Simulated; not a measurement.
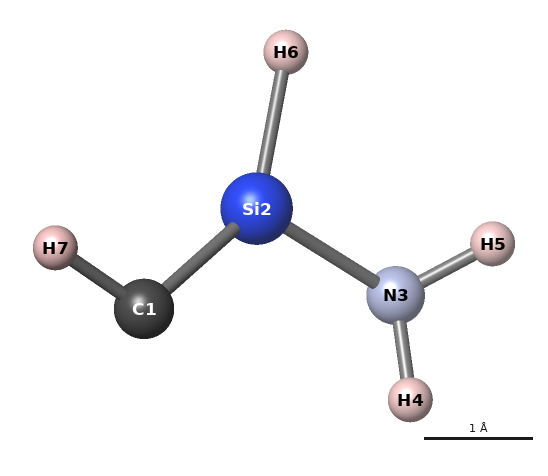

The view is orthographic, and the bar gives the scale. State: charge −1, singlet. Computed geometry: PBE-D4/def2-SVPD optimisation. No frequency run is at hand to confirm it as a minimum.

Give an XYZ file in the frame of the picture: x to the right, y up, z towards the viewer, origin at the mean of the atomic positions.

```xyz
7
CH4NSi
C   -1.38  -0.54   1.06
Si  -0.32   0.39   0.08
N    0.97  -0.41  -0.87
H    1.11  -1.39  -0.58
H    1.88   0.07  -0.88
H   -0.05   1.85  -0.37
H   -2.20   0.03   1.55
```

Timing: the calculation behind this (7 atoms in its input) took 17 s on 2 threads of Intel Xeon 6975P-C. The host was shared, and the program was a development build.
